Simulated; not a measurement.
# Cl on Ti(0001): the work function

The potential energy of an electron, averaged over planes parallel to the surface, for a clean slab of Ti(0001) and one with Cl on its upper face (PBE-D3(BJ)). Zero is each slab's Fermi level.

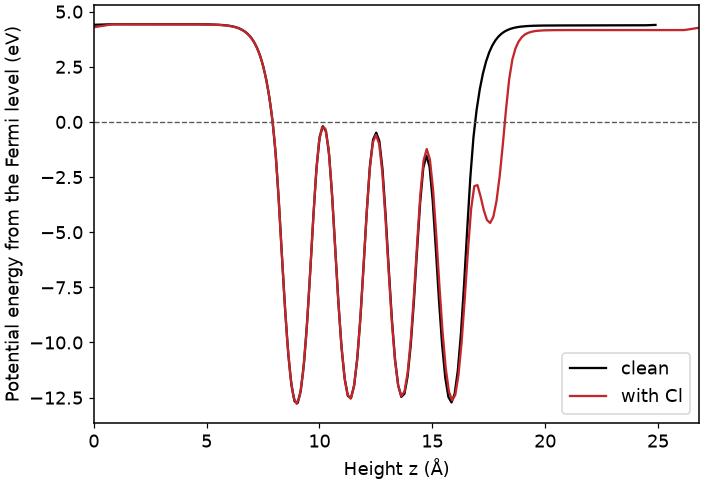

There is one Cl atom to 15.1 Å² of surface. Cl lowers the work function of the covered face from 4.37 to 4.16 eV; the bare lower face of the same slab stays at 4.42 eV. A drop means that the layer carries a dipole with its positive end outwards, of 0.02 e Å for each adsorbate. The slopes at the cell's edges are the counter-step of the dipole correction.

Unless a measurement is named, the values are calculated.

What the underlying runs cost (PBE-D3(BJ), cutoff 420 eV), all on 4 threads of Arm Neoverse V1, shared host:

| run | formula | atoms | k-mesh | wall time |
| --- | --- | --- | --- | --- |
| relaxation of atoms | Ti | 4 | 12×12×1 | 12 s |
| relaxation of atoms and DOS | Ti8Cl | 18 | 6×6×1 | 4.5 min |
